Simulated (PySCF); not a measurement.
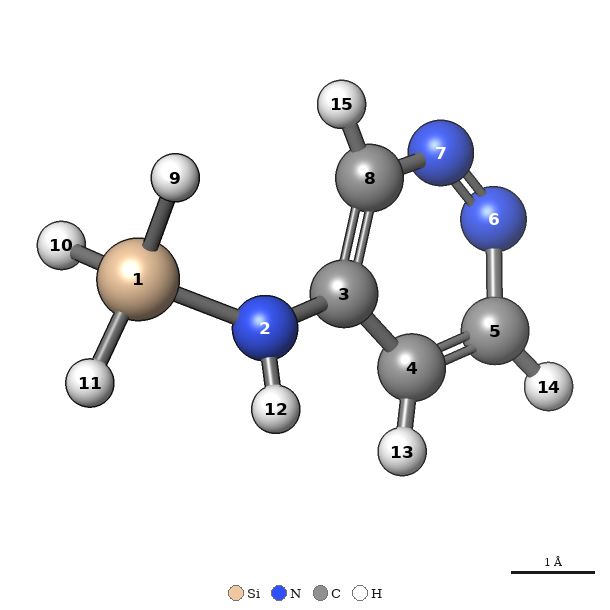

Atoms carry their numbers in the input. Geometry: a frame of a GFN2-xTB molecular-dynamics simulation, not a minimum.

Which atoms are bonded, and how long are the bonds?

```csv
bond,length (Å),order
Si1–N2,1.716,single
Si1–H9,1.550,single
Si1–H10,1.464,single
Si1–H11,1.451,single
N2–C3,1.435,single
N2–H12,1.024,single
C3–C4,1.384,aromatic
C3–C8,1.447,aromatic
C4–C5,1.353,aromatic
C4–H13,1.043,single
C5–N6,1.400,aromatic
C5–H14,1.034,single
N6–N7,1.222,aromatic
N7–C8,1.330,aromatic
C8–H15,1.008,single
```

Run time: the PBE0/pcSseg-1 NMR shielding run behind this (15 atoms in its input) took 63 s on one thread (processor not recorded).
